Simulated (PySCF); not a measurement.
**B4H12Si: density, localisation and related maps**

Input

```
{"job": {"kind": "nmr", "xc": "PBE0", "basis": "pcSseg-1", "solvent": "tetrahydrofuran", "pop": false}, "charge": 0, "multiplicity": 1}
B      0.195414     1.276997     0.927074
B     -0.962646    -0.690802     0.356774
B     -1.510199    -0.060790    -1.209963
B      0.084542     0.394378    -0.560442
H      1.263578     1.484654     1.453668
H     -0.412611    -1.774420     0.330707
H     -1.429951    -0.797660    -2.162626
Si     1.739613    -0.631560     0.245887
H      2.914696     0.267036     0.055096
H      1.897922    -1.846957    -0.603644
H      1.645683    -1.037177     1.676703
H     -1.282365    -0.380814     1.484094
H      0.097926     1.669719    -0.395841
H     -2.142150    -0.756199    -0.277836
H      0.877940     0.173848    -1.449981
H     -0.784263     1.773598     1.411480
H     -2.193129     0.936149    -1.281150
```

Run with:

```sh
OMP_NUM_THREADS=1 python ens_run.py task.json out
```

Geometry: PBE0-D3(BJ)/def2-SVP.

Method: PySCF, PBE0/pcSseg-1, SCF density, in a tetrahydrofuran solvent model, non-relativistic.

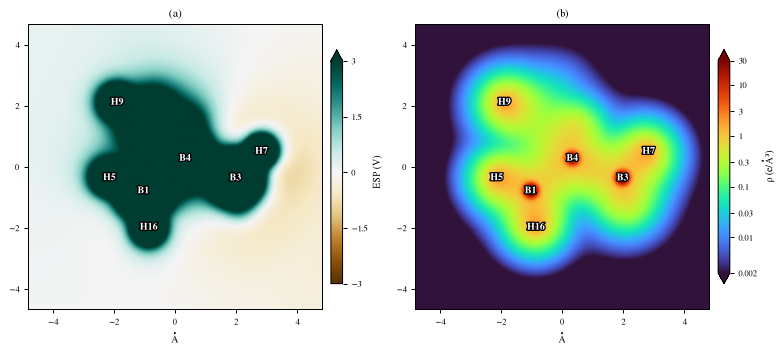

Figure 1. (a) electrostatic potential; (b) total electron density on the plane of atoms H5, B1 and H16.

Read the bonding off the picture.

Answer.
- The plane passes through B and H nuclei.
- B–B (1.73 Å): ρ at the midpoint is about 0.8 e/Å³.
- B–H (1.20 Å): ρ is about 1.3 e/Å³ halfway.
- B–B (1.78 Å): ρ is about 0.79 e/Å³ halfway.
- In this plane, outside the dense part of the molecule, the potential is most negative (−0.8 V) near H7.

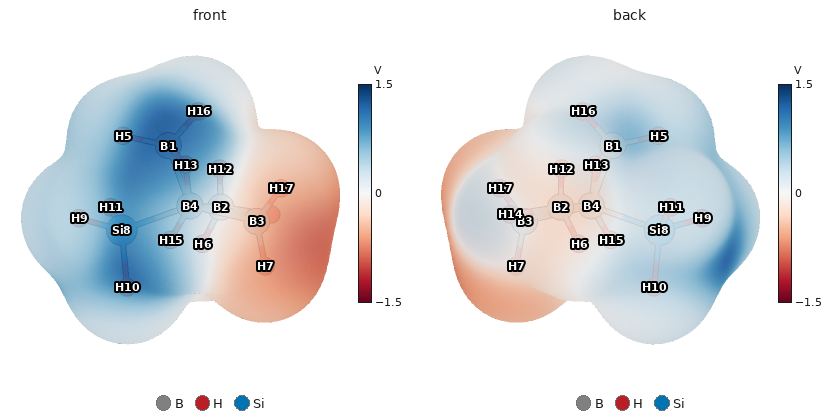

Figure 2. The electrostatic potential painted on the density surface at 0.001 e/bohr³, seen from the front and from behind; red is negative and blue positive.

Describe the electrostatic potential map.

Answer. The most negative region (about −0.9 V) lies over H7, the most positive (about +1.2 V) over B1, Si8 and H13.

Run time: the PBE0/pcSseg-1 NMR shielding run behind this (17 atoms in its input) took 18 s of wall time on one thread of Arm Neoverse V2, with a peak memory of 0.83 GiB. The host was shared with other jobs, which can slow a run.
